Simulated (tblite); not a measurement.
# Geometry relaxation of C₅H₉B₂N (part 1 of 2)

- system: C₅H₉B₂N, SMILES CB1C=CB(N)C=C1
- method: GFN2-xTB geometry optimisation, gas phase (tblite 0.8.0)

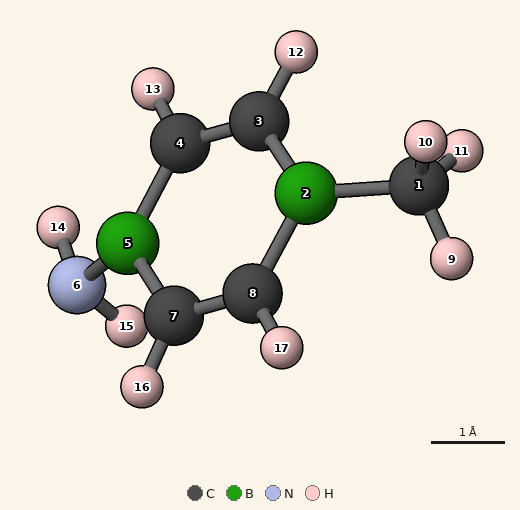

Figure 1. The starting structure (ball-and-stick view, seen at a tilt; atoms are numbered from 1 in the order of the input). Bond lengths as drawn: B–C 1.56 to 1.60 Å, B–N 1.53 Å, C–C 1.32 Å, C–H 1.09 to 1.12 Å and H–N 1.06 Å.

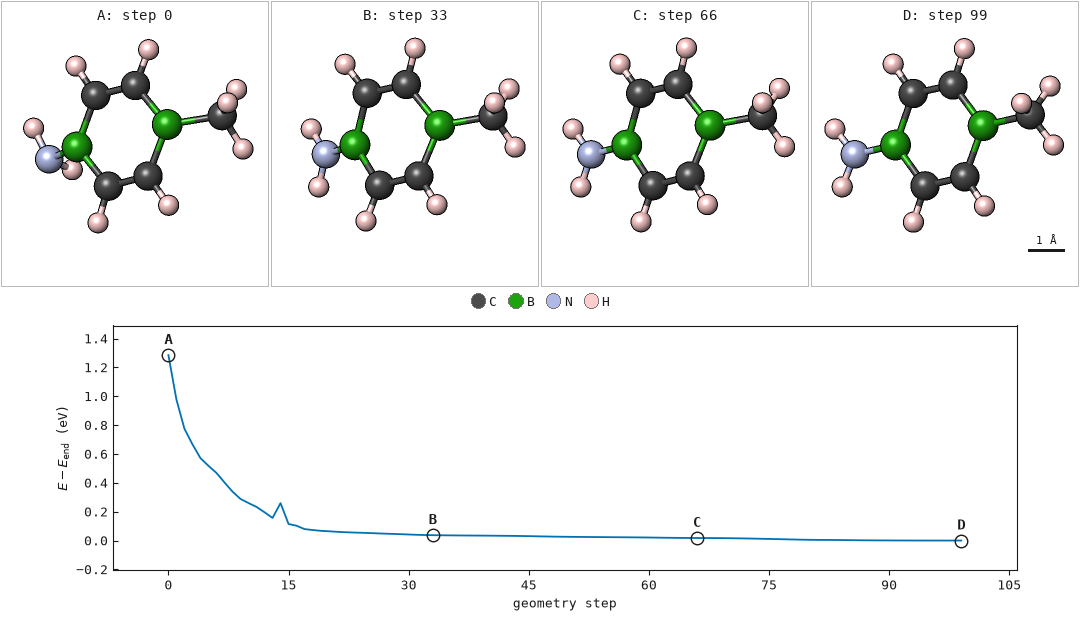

Figure 2. Frames of the relaxation (ball-and-stick view, seen at a tilt) above the curves, on which the letters mark them (steps are counted from 0).

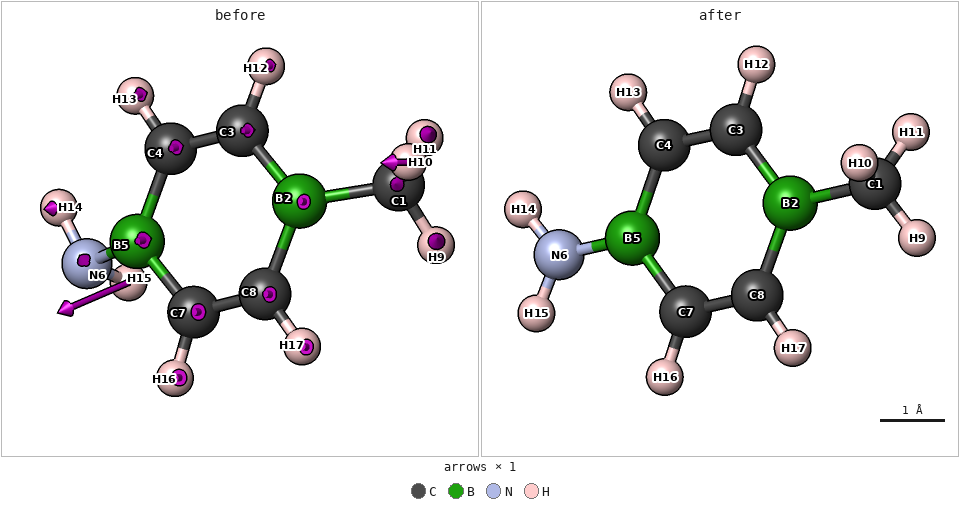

Figure 3. Before (left) and after (right) the relaxation, at one scale (ball-and-stick view, seen at a tilt). The pink arrows give the displacements, at true length. H15 moves most after the best rigid fit: 1.50 Å. By element the largest moves are H 1.50 Å, C 0.41 Å, B 0.40 Å, N 0.30 Å. Distances before and after: B5–N6 1.532 → 1.388 Å, N6–H14 1.062 → 1.007 Å, C1–H9 1.124 → 1.088 Å, B2–C3 1.585 → 1.556 Å. Among the angles that change: B5–N6–H14 109.1° → 123.6°, B5–N6–H15 110.2° → 123.6°, H14–N6–H15 102.9° → 112.9°. The energy falls by 1.285 eV in 99 geometry steps. Largest force component: 2 eV/Å at the start, 0.008 eV/Å at the end. (Atoms are counted from 1 in the order of the input.)

The input and output of the run follow.

**The input**
```
{"job": {"kind": "relax", "xc": "GFN2-xTB", "basis": "xTB"}, "charge": 0, "multiplicity": 1}
C     -2.747800    -0.000800     0.079100
B     -1.236000     0.236700    -0.371100
C     -0.336100     1.292100     0.397000
C      0.981100     1.215800     0.426600
B      1.775200     0.049100    -0.249000
N      3.082900    -0.413800     0.400600
C      0.892600    -1.011100    -1.015900
C     -0.425400    -0.928300    -1.053200
H     -3.053800    -1.075500    -0.046900
H     -3.388400     0.611900    -0.575700
H     -2.935300     0.281500     1.133900
H     -0.889600     2.097900     0.877400
H      1.525300     1.990300     0.991800
H      3.487800     0.383200     0.973500
H      2.884900    -1.153600     1.132900
H      1.365400    -1.854000    -1.509900
H     -0.989700    -1.709300    -1.600900
```

The first line tells a small driver script what to run in tblite; the rest is the geometry in Å.

Launched with:
```bash
OMP_NUM_THREADS=1 python <driver script> task.json out
```

**The program's output**
```
step      E/eV     max force
  0    -560.05331    2.494
  1    -560.36080    1.610
  2    -560.56336    1.181
  3    -560.67123    1.535
  4    -560.76715    0.867
  5    -560.82042    0.740
  6    -560.86972    0.727
  7    -560.93560    1.073
  8    -560.99909    1.010
  9    -561.04996    0.528
 10    -561.07842    0.396
 11    -561.10516    0.468
 12    -561.14234    0.511
 13    -561.18154    0.568
 14    -561.07880    2.711
 15    -561.22359    0.446
 16    -561.23546    0.426
 17    -561.25902    0.247
 18    -561.26519    0.185
 19    -561.27078    0.170
 20    -561.27394    0.157
 21    -561.27740    0.137
 22    -561.28030    0.121
 23    -561.28249    0.122
 24    -561.28421    0.127
 25    -561.28606    0.146
 26    -561.28830    0.117
 27    -561.29045    0.096
 28    -561.29233    0.096
 29    -561.29419    0.108
 30    -561.29632    0.131
 31    -561.29841    0.101
 32    -561.30001    0.093
 33    -561.30104    0.080
 34    -561.30173    0.065
 35    -561.30230    0.058
 36    -561.30282    0.059
 37    -561.30327    0.066
 38    -561.30365    0.059
 39    -561.30400    0.048
 40    -561.30440    0.047
 41    -561.30486    0.062
 42    -561.30540    0.063
 43    -561.30600    0.061
 44    -561.30674    0.060
 45    -561.30770    0.070
 46    -561.30885    0.085
 47    -561.30996    0.082
 48    -561.31095    0.081
 49    -561.31179    0.081
 50    -561.31246    0.064
 51    -561.31303    0.059
 52    -561.31353    0.066
 53    -561.31394    0.068
 54    -561.31437    0.060
 55    -561.31482    0.075
 56    -561.31526    0.067
 57    -561.31567    0.047
 58    -561.31610    0.053
 59    -561.31663    0.058
 60    -561.31730    0.066
 61    -561.31806    0.067
 62    -561.31879    0.080
 63    -561.31944    0.074
 64    -561.32003    0.074
 65    -561.32045    0.036
 66    -561.32070    0.040
 67    -561.32087    0.036
 68    -561.32110    0.047
 69    -561.32148    0.071
 70    -561.32205    0.087
 71    -561.32284    0.076
 72    -561.32375    0.076
 73    -561.32478    0.075
 74    -561.32594    0.078
 75    -561.32716    0.084
 76    -561.32836    0.090
 77    -561.32959    0.108
 78    -561.33094    0.114
 79    -561.33219    0.159
 80    -561.33320    0.070
 81    -561.33372    0.054
 82    -561.33407    0.036
 83    -561.33440    0.042
 84    -561.33490    0.062
 85    -561.33554    0.060
 86    -561.33617    0.058
 87    -561.33665    0.046
 88    -561.33699    0.051
 89    -561.33728    0.060
 90    -561.33751    0.050
 91    -561.33778    0.035
 92    -561.33793    0.045
 93    -561.33809    0.029
 94    -561.33816    0.024
 95    -561.33821    0.017
 96    -561.33825    0.023
 97    -561.33830    0.024
 98    -561.33834    0.016
 99    -561.33836    0.009
```

**Trajectory as extended XYZ (Å, eV, eV/Å), 13 of the 100 frames kept, from step=0 to step=99**
```
17
Properties=species:S:1:pos:R:3:forces:R:3 step=0 energy=-560.05331
C    -2.7478   -0.0008    0.0791   -0.0350  -0.4470  -0.2750
B    -1.2360    0.2367   -0.3711    0.7320  -0.8700   1.2640
C    -0.3361    1.2921    0.3970   -1.9910  -0.0210  -0.9180
C     0.9811    1.2158    0.4266    1.6390   0.9130  -0.2520
B     1.7752    0.0491   -0.2490    0.5130  -1.5380   1.6580
N     3.0829   -0.4138    0.4006   -1.5950   1.1200   1.5560
C     0.8926   -1.0111   -1.0159    1.6020   0.1860  -0.1270
C    -0.4254   -0.9283   -1.0532   -1.8700   0.2360  -0.6680
H    -3.0538   -1.0755   -0.0469    0.1750   1.0700   0.0800
H    -3.3884    0.6119   -0.5757   -0.0070  -0.2630   0.4070
H    -2.9353    0.2815    1.1339    0.0460  -0.0510  -0.7190
H    -0.8896    2.0979    0.8774    0.3570   0.0230   0.2940
H     1.5253    1.9903    0.9918   -0.0780  -0.2860  -0.1010
H     3.4878    0.3832    0.9735   -0.4270  -1.1220  -0.9440
H     2.8849   -1.1536    1.1329    0.5010   0.7940  -1.6360
H     1.3654   -1.8540   -1.5099    0.1390  -0.0570   0.0470
H    -0.9897   -1.7093   -1.6009    0.2980   0.3130   0.3330
17
Properties=species:S:1:pos:R:3:forces:R:3 step=8 energy=-560.99909
C    -2.7214   -0.0184    0.0739   -0.0890   0.0870   0.0370
B    -1.1730    0.1501   -0.2498   -0.5220  -0.1180  -0.0250
C    -0.3677    1.3316    0.3502    0.3070  -0.0350  -0.0300
C     0.9785    1.3196    0.3315   -0.3110  -0.3760   0.0620
B     1.6506   -0.0156   -0.0761    0.8890  -0.4460   0.1750
N     2.8525   -0.3389    0.5870   -0.1300  -0.1190   0.0170
C     0.9050   -1.0622   -0.9593   -0.3190   0.1760   0.0120
C    -0.4336   -0.9517   -1.0540    0.2810   0.0340   0.0610
H    -3.0748   -1.0456   -0.0627    0.0590   0.2110   0.1090
H    -3.3548    0.6093   -0.5648    0.2390  -0.0710   0.0380
H    -2.9443    0.3018    1.0977   -0.0060  -0.1580  -0.1620
H    -0.8470    2.1227    0.9066   -0.2770   0.2020  -0.0040
H     1.5313    2.0238    0.9332    0.1100   0.4060  -0.0950
H     3.4584    0.3845    0.9620   -0.3070  -0.3940   0.1900
H     3.0861   -1.2855    0.8833    0.1770   0.5550  -0.4700
H     1.4263   -1.8394   -1.5179   -0.0090   0.0580   0.1720
H    -0.9790   -1.6740   -1.6506   -0.0920  -0.0140  -0.0850
17
Properties=species:S:1:pos:R:3:forces:R:3 step=16 energy=-561.23546
C    -2.7314   -0.0136    0.0885   -0.0880  -0.0730   0.0900
B    -1.1911    0.1192   -0.1974   -0.0920   0.0210  -0.0730
C    -0.3805    1.3153    0.3664   -0.0550  -0.0430   0.1670
C     0.9594    1.2747    0.3898   -0.0360   0.1260  -0.0460
B     1.6573   -0.0675    0.0130    0.1300   0.0630   0.0960
N     2.8487   -0.3923    0.6500   -0.0160   0.3480  -0.2450
C     0.8880   -1.0486   -0.9211    0.0400  -0.0560   0.0600
C    -0.4432   -0.9378   -1.0478    0.1420  -0.0320   0.0310
H    -3.1058   -1.0240   -0.0410   -0.0750  -0.0810  -0.1330
H    -3.2859    0.6344   -0.5931   -0.0010  -0.0360   0.0770
H    -2.9876    0.2852    1.1009   -0.0730   0.1650   0.0450
H    -0.8964    2.1601    0.8153    0.0040   0.1270  -0.1700
H     1.5148    2.1262    0.7723    0.0530  -0.0250   0.1310
H     3.3679    0.3059    1.1579   -0.0150  -0.1420   0.1510
H     3.3289   -1.2669    0.5706    0.1060  -0.1950  -0.0520
H     1.4294   -1.8248   -1.4482   -0.0030  -0.1500  -0.1010
H    -0.9793   -1.6335   -1.6859   -0.0210  -0.0180  -0.0270
17
Properties=species:S:1:pos:R:3:forces:R:3 step=25 energy=-561.28606
C    -2.7505   -0.0242    0.1000   -0.0280   0.0190   0.0080
B    -1.1998    0.1126   -0.1779   -0.1120  -0.0270  -0.0900
C    -0.3932    1.3255    0.3650   -0.0090  -0.0500   0.0000
C     0.9465    1.2721    0.4155   -0.0010  -0.0320   0.0130
B     1.6744   -0.0573    0.0256   -0.0400  -0.0660   0.0340
N     2.9005   -0.3706    0.5959   -0.0240   0.0330  -0.0040
C     0.9036   -1.0562   -0.9030   -0.0060   0.0380  -0.0110
C    -0.4301   -0.9444   -1.0214    0.0730   0.0300  -0.0160
H    -3.1474   -1.0272   -0.0512    0.0480   0.0330   0.0030
H    -3.2884    0.6330   -0.5867    0.0280  -0.0110   0.0040
H    -3.0279    0.3003    1.1024    0.0060  -0.0110  -0.0150
H    -0.9064    2.2110    0.7321    0.0100   0.0270  -0.0480
H     1.5057    2.1220    0.7953    0.0270   0.0260   0.0830
H     3.3605    0.2335    1.2576    0.0360  -0.0130  -0.0440
H     3.3819   -1.2440    0.4622    0.0030  -0.0060  -0.0330
H     1.4251   -1.8468   -1.4402    0.0020   0.0490   0.0220
H    -0.9616   -1.6274   -1.6810   -0.0130  -0.0380   0.0940
```

The GFN2-xTB geometry optimisation behind this (17 atoms in its input) took 0.61 s of wall time on one thread of Arm Neoverse V1, with a peak memory of 0.18 GiB. The host was shared, so the time is rough.
